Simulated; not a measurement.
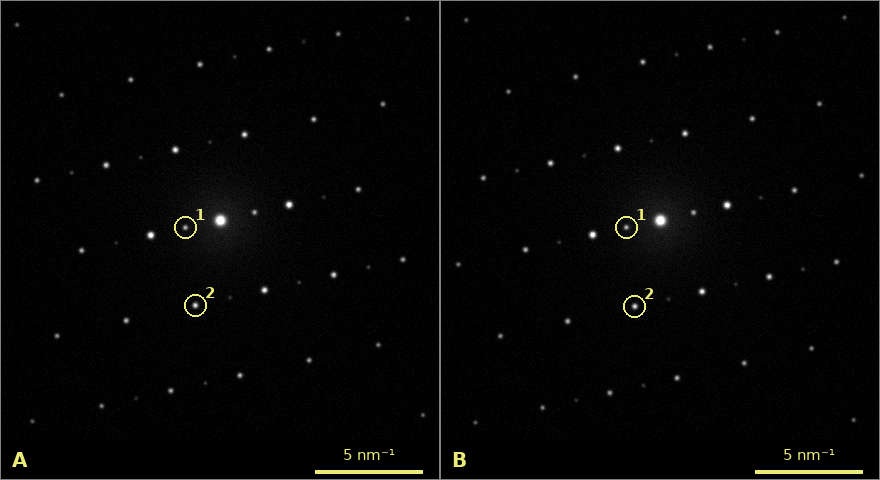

Kinematic electron diffraction patterns (120 kV, B = 0.5 Å², same scale) along [011] of the run's own cell, for the start and the end of one relaxation of B3I2 with DFT PBE, scalar-relativistic, plane waves, PAW. k mesh 6×6×12. The start is a generated model structure, and the relaxation ends in the nearest stationary point of its symmetry, not necessarily the ground state. Spot 1 is -1 0 0 and spot 2 is -1 -1 1 in both.

Start structure:

```
CELL_PARAMETERS angstrom
3.90411 -4.76792 0.00000
3.90411 4.76792 0.00000
0.00000 0.00000 3.05890
ATOMIC_POSITIONS crystal
B 0.41198 0.58802 0.00000
B 0.58802 0.41198 0.00000
B 0.50000 0.50000 0.50000
I 0.00000 0.50000 0.00000
I 0.50000 0.00000 0.00000
```

Q: Which pattern belongs to the start structure, and which to the relaxed one?

A: A is the start: its cell gives d(1) = 6.041 Å, d(2) = 2.408 Å and an angle of 61.5°. B is the relaxed structure, with d(1) = 6.217 Å (+2.9 %), d(2) = 2.378 Å (-1.3 %) and 61.4°.

Q: Summarise the relaxation behind the change.

A: The volume changed by +4.8 % to 23.86 Å³ an atom; with the mean shift removed, the atoms moved by up to 0.07 Å relative to the cell; the space group stayed Cmmm (No. 65); the free energy fell by 23 meV an atom. Relaxed cell: a = 6.425 Å, b = 6.425 Å, c = 2.987 Å, α = 90.00°, β = 90.00°, γ = 104.62°.

Run time: the PBE cell relaxation behind this (5 atoms in its input) took 2.4 min (wall time) on one thread of Intel Xeon Platinum 8375C (Ice Lake), with a peak memory of 0.58 GiB. Command: `dft run input.yaml --threads 1 --pin off --max-ram 2560MiB --backend cpu --events-out ev --progress --plain --runs-dir out`. The host was shared, and the program was a development build.
